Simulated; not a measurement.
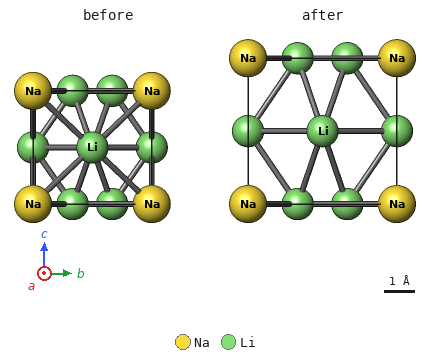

The structure of a crystal of NaLi₅ (a generated structure, set up in P6/mmm) (coarse preliminary run) before (left) and after (right) a relaxation, at one scale.

The picture is a ball-and-stick view of the cell of the calculation, seen along the a axis.

These are results of DFT PBE, scalar-relativistic, plane waves, PAW, not measurements. Set-up: plane-wave cutoff 420 eV; k-point mesh 6 × 6 × 4; occupations gaussian; smearing width 0.1 eV; no spin polarisation; cell and atoms relaxed; force threshold 0.04 eV/Å; at most 70 steps.

> What changed between the two?

No atom moves by more than 0.005 Å relative to the cell. Cell: a = b 4.683 → 5.877 Å (+25.5 %), c 3.870 → 4.986 Å (+28.8 %). Volume +102.9 %. Near-neighbour distances that change, for instance: Li–Na 3.038 → 3.854 Å, Li–Na 2.704 → 3.393 Å, Li–Li 2.361 → 3.016 Å, Li–Li 2.342 → 2.939 Å. The space group stays P6/mmm (No. 191). After 7 accepted moves (9 points after the start) the energy has fallen by 3.712 eV per cell of the calculation. All forces vanish by symmetry, so only the cell relaxes. The pressure goes from 26.73 to 0.05 GPa. At 2 points the geometry stayed and the basis and grid were re-selected for the new cell (energy shift of 0.148 eV per cell of the calculation at most each time).

Limits of the set-up: the k-point mesh may be coarse for a cell with partly filled bands.

The PBE cell relaxation behind this (6 atoms in its input) took 25 s of wall time on one thread of Intel Xeon Platinum 8488C (Sapphire Rapids), with a peak memory of 0.44 GiB. The command was `dft run input.yaml --threads 1 --pin off --max-ram 2048MiB --backend cpu --events-out ev --progress --plain --runs-dir out`. The host was shared, and the program was a development build.
